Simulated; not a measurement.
**A ladder of methods for SO2 (SMILES O=S=O)**

SO2: 3 atoms, total charge 0, spin state singlet. As SMILES, `O=S=O`. The shape was relaxed beforehand at B3LYP/def2-SVP.

```xyz
3

O    -0.9956    0.6579   -0.4697
S     0.2772    0.3675    0.1921
O     0.7184   -1.0254    0.2776
```

Each level gives the adiabatic ionisation energy (to the doublet cation, shapes relaxed at B3LYP/def2-SVP, no zero-point term) (eV). The values are calculated.

```
               level                    kind  program  value (eV)  CPU time (all runs)
       HF/def2-TZVPP            Hartree–Fock  unnamed       11.50                 14 s
      PBE/def2-TZVPP                     GGA  unnamed       11.88                  5 s
    B3LYP/def2-TZVPP           global hybrid  unnamed       12.24                5.4 s
  PBE0-D4/def2-TZVPP           global hybrid  unnamed       12.19                4.9 s
CAM-B3LYP/def2-TZVPP  range-separated hybrid  unnamed       12.39                6.4 s
  wB97M-V/def2-TZVPP  range-separated hybrid  unnamed       12.32                 31 s
   B2PLYP/def2-TZVPP           double hybrid  unnamed       12.08                 17 s
      MP2/def2-TZVPP     perturbation theory  unnamed       13.79                 13 s
```

The values span 11.50 to 13.79 eV. Spin contamination of the reference (⟨S²⟩ at least 0.1 too high) touches HF/def2-TZVPP, MP2/def2-TZVPP. CPU times are rough (shared hosts): they show what a rung costs within a factor of a few.

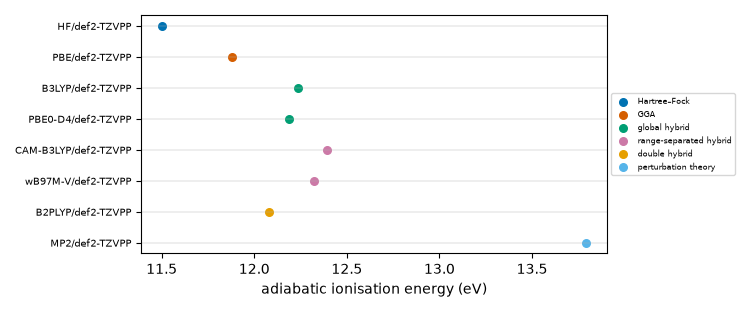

The values of the table, level by level.

Cost: 16 timed runs behind this (inputs of 3 atoms) took 0.68 to 26 s of wall time each (median 3.8 s), on one thread of Arm Neoverse V1. Launch command of the longest: `dft run run.yaml --threads 1 --pin off --max-ram 3480MiB --events-out events.jsonl --progress --plain --runs-dir runs`. The machines were shared, so the times are rough. The program was a development build.
